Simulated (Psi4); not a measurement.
**Single-point calculation, with input and output: SnBrClF2**

- system: SnBrClF2
- method: HF/def2-TZVP, RHF, core potentials def2 (Psi4 1.11)

The geometry comes from this level: PBE0-D4/def2-TZVP.

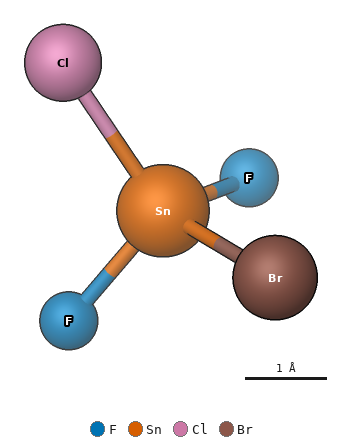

**Figure 1.** The structure (ball-and-stick view, seen at a tilt). Sticks mark near contacts.

Summary

- outcome: converged
- total energy: −3444.409919 hartree
- basis functions: 197
- HOMO: −12.74 eV
- LUMO: 0.50 eV
- dipole moment: 2.04 D
- hardware: 1 thread of Intel Xeon @ 2.60GHz (Ice Lake), 24 GiB of memory available, shared host
- wall time: 7.2 s
- peak memory: 0.49 GiB

Input (brclf2sn.py)
```python
import psi4

psi4.set_memory('1600 MB')
psi4.set_num_threads(1)
psi4.set_output_file('brclf2sn.out', False)

geom = psi4.geometry("""
0 1
F     -0.065500    -0.337000     1.880400
Sn     0.030000    -0.051300     0.015600
F      1.519600    -1.062500    -0.556200
Cl    -1.841900    -0.915100    -0.945000
Br     0.407600     2.292200    -0.436400
units angstrom
symmetry c1
""")

psi4.set_options({
    'basis': 'def2-TZVP',
    'scf_type': 'df',
    'guess': 'sapgau',
})

e, wfn = psi4.energy('hf', return_wfn=True)
print(f'total energy {e:.8f} hartree = {e * 27.211386:.5f} eV')
for k, v in sorted(psi4.core.scalar_variables().items()):
    print(f'{k:45s} {v:18.10f}')
```

Launch command:
```bash
python brclf2sn.py
```

What the program printed
```
Psi4 1.11 release

   => Loading Basis Set <=

    Name: DEF2-TZVP
    Role: ORBITAL
    Keyword: BASIS

    !!!  WARNING: ECP capability is in beta. Please check occupations closely.  !!!

         ---------------------------------------------------------
                                   SCF
                              RHF Reference
                        1 Threads,   1525 MiB Core
         ---------------------------------------------------------

  ==> Geometry <==

    Molecular point group: c1
    Full point group: C1

    Geometry (in Angstrom), charge = 0, multiplicity = 1:

       Center              X                  Y                   Z               Mass
    ------------   -----------------  -----------------  -----------------  -----------------
         F           -0.061749363404    -0.764385087767     2.029257332572    18.998403162730
         SN           0.033750636596    -0.478685087767     0.164457332572   119.902201630000
         F            1.523350636596    -1.489885087767    -0.407342667428    18.998403162730
         CL          -1.838149363404    -1.342485087767    -0.796142667428    34.968852682000
         BR           0.411350636596     1.864814912233    -0.287542667428    78.918337600000

  Running in c1 symmetry.

  Rotational constants: A =      0.06737  B =      0.03108  C =      0.02710 [cm^-1]
  Rotational constants: A =   2019.65000  B =    931.80557  C =    812.41724 [MHz]
  Nuclear repulsion =  602.673241956847960

  Charge       = 0
  Multiplicity = 1
  Electrons    = 92
  Nalpha       = 46
  Nbeta        = 46

  ==> Algorithm <==

  SCF Algorithm Type is DF.
  DIIS enabled.
  MOM disabled.
  Fractional occupation disabled.
  Guess Type is SAPGAU.
  Energy threshold   = 1.00e-06
  Density threshold  = 1.00e-06
  Integral threshold = 1.00e-12

  ==> Primary Basis <==

  Basis Set: DEF2-TZVP
    Blend: DEF2-TZVP
    Number of shells: 67
    Number of basis functions: 197
    Number of Cartesian functions: 228
    Spherical Harmonics?: true
    Max angular momentum: 3

  Core potential: DEF2-TZVP
    Number of shells: 4
    Number of ECP primitives: 18
    Number of ECP core electrons: 28
    Max angular momentum: 3

   => Loading Basis Set <=

    Name: (DEF2-TZVP AUX)
    Role: JKFIT
    Keyword: DF_BASIS_SCF

   => Loading Basis Set <=

    Name: SAP_HELFEM_LARGE
    Role: ORBITAL
    Keyword: SAPGAU_BASIS

  ==> Integral Setup <==

  DFHelper Memory: AOs need 0.215 GiB; user supplied 1.118 GiB.
  SCF_SUBTYPE=INCORE selected. In-core MEM_DF algorithm will be used.
  Using in-core AOs.

  ==> MemDFJK: Density-Fitted J/K Matrices <==

    J tasked:                   Yes
    K tasked:                   Yes
    wK tasked:                   No
    Memory [MiB]:              1144
    Algorithm:                 Core
    Schwarz Cutoff:           1E-12
    Mask sparsity (%):       9.2453
    Fitting Condition:        1E-10

   => Auxiliary Basis Set <=

  Basis Set: (DEF2-TZVP AUX)
    Blend: DEF2-UNIVERSAL-JKFIT
    Number of shells: 194
    Number of basis functions: 766
    Number of Cartesian functions: 1021
    Spherical Harmonics?: true
    Max angular momentum: 5

  Minimum eigenvalue in the overlap matrix is 3.8055304286E-03.
  Reciprocal condition number of the overlap matrix is 8.7819839278E-04.
    Using symmetric orthogonalization.

  ==> Pre-Iterations <==

   -------------------------------------------------------
    Irrep   Nso     Nmo     Nalpha   Nbeta   Ndocc  Nsocc
   -------------------------------------------------------
     A        197     197      46      46      46       0
   -------------------------------------------------------
    Total     197     197      46      46      46       0
   -------------------------------------------------------

  ==> Iterations <==

                           Total Energy        Delta E     RMS |[F,P]|

   @DF-RHF iter   1: -3166.06725664396618   -3.16607e+03   5.25493e-02 ADIIS/DIIS
   @DF-RHF iter   2: -2955.45029301325849    2.10617e+02   8.26094e-02 ADIIS/DIIS
   @DF-RHF iter   3: -3406.79535763070180   -4.51345e+02   4.92365e-02 ADIIS/DIIS
   @DF-RHF iter   4: -3391.75714811159787    1.50382e+01   4.67582e-02 ADIIS/DIIS
   @DF-RHF iter   5: -3430.46136067823136   -3.87042e+01   1.85720e-02 ADIIS/DIIS
   @DF-RHF iter   6: -3432.75762450603088   -2.29626e+00   1.86066e-02 ADIIS/DIIS
   @DF-RHF iter   7: -3443.81220729222196   -1.10546e+01   5.78476e-03 ADIIS/DIIS
   @DF-RHF iter   8: -3444.30954811265292   -4.97341e-01   2.70456e-03 ADIIS/DIIS
   @DF-RHF iter   9: -3444.40356858469931   -9.40205e-02   5.59380e-04 ADIIS/DIIS
   @DF-RHF iter  10: -3444.40924528614869   -5.67670e-03   1.46165e-04 ADIIS/DIIS
   @DF-RHF iter  11: -3444.40977340699192   -5.28121e-04   6.48433e-05 DIIS
   @DF-RHF iter  12: -3444.40989104964956   -1.17643e-04   2.51931e-05 DIIS
   @DF-RHF iter  13: -3444.40991753356866   -2.64839e-05   6.32484e-06 DIIS
   @DF-RHF iter  14: -3444.40991922330113   -1.68973e-06   2.21094e-06 DIIS
   @DF-RHF iter  15: -3444.40991947415569   -2.50855e-07   7.46386e-07 DIIS
  Energy and wave function converged.

  ==> Post-Iterations <==

    Orbital Energies [Eh]
    ---------------------

    Doubly Occupied:

       1A   -490.064659     2A   -104.870466     3A    -65.207029
       4A    -58.562013     5A    -58.560940     6A    -58.560931
       7A    -26.288305     8A    -26.288288     9A    -10.598864
      10A     -9.880093    11A     -8.065463    12A     -8.064214
      13A     -8.064209    14A     -7.491137    15A     -7.485794
      16A     -7.485760    17A     -5.975878    18A     -4.168859
      19A     -4.167733    20A     -4.167170    21A     -3.233154
      22A     -3.230585    23A     -3.230541    24A     -3.224064
      25A     -3.224063    26A     -1.586362    27A     -1.579722
      28A     -1.442490    29A     -1.433988    30A     -1.433613
      31A     -1.429102    32A     -1.410004    33A     -1.119050
      34A     -1.046163    35A     -0.743110    36A     -0.665679
      37A     -0.660683    38A     -0.658939    39A     -0.645242
      40A     -0.634000    41A     -0.581008    42A     -0.528288
      43A     -0.508758    44A     -0.502572    45A     -0.470728
      46A     -0.468338

    Virtual:

      47A      0.018385    48A      0.097201    49A      0.108526
      50A      0.121766    51A      0.185535    52A      0.197520
      53A      0.201574    54A      0.246438    55A      0.269263
      56A      0.304592    57A      0.308362    58A      0.329523
      59A      0.347851    60A      0.371457    61A      0.375460
      62A      0.437400    63A      0.442928    64A      0.467986
      65A      0.472566    66A      0.505269    67A      0.544234
      68A      0.555415    69A      0.570420    70A      0.575603
      71A      0.642425    72A      0.660627    73A      0.668438
      74A      0.711555    75A      0.718153    76A      0.780030
      77A      0.781818    78A      0.823004    79A      0.843818
      80A      0.876641    81A      0.887691    82A      0.897254
      83A      0.925864    84A      0.964650    85A      0.994345
      86A      1.028223    87A      1.052612    88A      1.085807
      89A      1.090405    90A      1.135004    91A      1.147078
      92A      1.173201    93A      1.194640    94A      1.238360
      95A      1.251148    96A      1.298945    97A      1.301836
      98A      1.398020    99A      1.477671   100A      1.527218
     101A      1.585303   102A      1.585991   103A      1.655562
     104A      1.661360   105A      1.696704   106A      1.776266
     107A      1.776827   108A      1.796199   109A      1.805223
     110A      1.881227   111A      1.882459   112A      1.904317
     113A      1.978289   114A      1.990336   115A      2.091243
     116A      2.095734   117A      2.140059   118A      2.171008
     119A      2.195336   120A      2.256139   121A      2.261668
     122A      2.286097   123A      2.298522   124A      2.326531
     125A      2.362672   126A      2.364088   127A      2.373237
     128A      2.377258   129A      2.409563   130A      2.418000
     131A      2.424933   132A      2.437027   133A      2.525342
     134A      2.539355   135A      2.540501   136A      2.546681
     137A      2.568370   138A      2.635620   139A      2.778147
     140A      2.800581   141A      2.822546   142A      2.834636
     143A      2.865107   144A      2.902404   145A      2.953848
     146A      3.005847   147A      3.096914   148A      3.700868
     149A      3.711778   150A      3.739776   151A      3.751058
     152A      3.801879   153A      4.042071   154A      4.296939
     155A      4.407734   156A      4.414904   157A      4.431144
     158A      4.498289   159A      4.503467   160A      4.551087
     161A      4.604888   162A      7.383457   163A      7.386654
     164A      7.391082   165A      7.400724   166A      7.402288
     167A      7.403991   168A      7.404076   169A      7.410782
     170A      7.413440   171A      7.416208   172A      7.417709
     173A      7.418387   174A      7.433146   175A      7.436683
     176A      8.055293   177A      8.891383   178A      8.893712
     179A      8.909252   180A      8.924389   181A      9.052082
     182A      9.069796   183A      9.076718   184A      9.083697
     185A      9.327751   186A      9.336886   187A     11.457972
     188A     11.461289   189A     11.664572   190A     25.715132
     191A     37.150363   192A     37.472258   193A     37.501253
     194A     37.505326   195A     58.648703   196A     58.744383
     197A    114.074885

    Final Occupation by Irrep:
              A
    DOCC [    46 ]
    NA   [    46 ]
    NB   [    46 ]

  @DF-RHF Final Energy: -3444.40991947415569

   => Energetics <=

    Nuclear Repulsion Energy =            602.6732419568479600
    One-Electron Energy =               -6074.7511024766590708
    Two-Electron Energy =                2027.6679410456554251
    Total Energy =                      -3444.4099194741556857

Computation Completed

Properties will be evaluated at   0.000000,   0.000000,   0.000000 [a0]

Properties computed using the SCF density matrix

 Multipole Moments:

 ------------------------------------------------------------------------------------
     Multipole            Electronic (a.u.)      Nuclear  (a.u.)        Total (a.u.)
 ------------------------------------------------------------------------------------

 L = 1.  Multiply by 2.5417464519 to convert [e a0] to [Debye]
 Dipole X            :          5.2293526           -5.5828962           -0.3535436
 Dipole Y            :        -21.3777749           21.9714147            0.5936397
 Dipole Z            :          9.7659756          -10.1726327           -0.4066571
 Magnitude           :                                                    0.8017301

 ------------------------------------------------------------------------------------

	total time  =          6 seconds =       0.10 minutes
```

Standard output
```
total energy -3444.40991947 hartree = -93727.16786 eV
CURRENT ENERGY                                  -3444.4099194742
CURRENT REFERENCE ENERGY                        -3444.4099194742
DD SOLVATION ENERGY                                 0.0000000000
HF KINETIC ENERGY                                3314.0085794808
HF POTENTIAL ENERGY                             -6758.4184989550
HF TOTAL ENERGY                                 -3444.4099194742
HF VIRIAL RATIO                                     2.0393485221
NUCLEAR REPULSION ENERGY                          602.6732419568
ONE-ELECTRON ENERGY                             -6074.7511024767
PCM POLARIZATION ENERGY                             0.0000000000
PE ENERGY                                           0.0000000000
SCF ITERATION ENERGY                            -3444.4099194742
SCF ITERATIONS                                     15.0000000000
SCF TOTAL ENERGY                                -3444.4099194742
TWO-ELECTRON ENERGY                              2027.6679410457
```

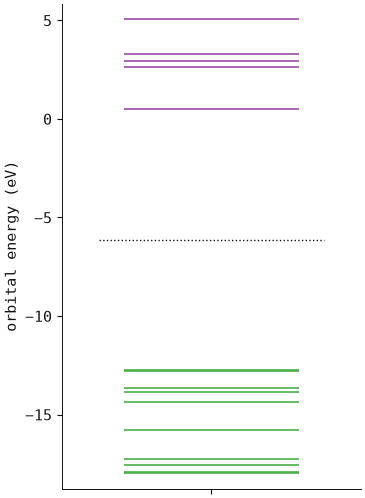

**Figure 2.** Orbital energies near the frontier; the dotted line parts filled from empty levels, and levels within 0.02 eV of each other stand side by side. Highest filled −12.74 eV, lowest empty 0.50 eV, 13.24 eV apart.
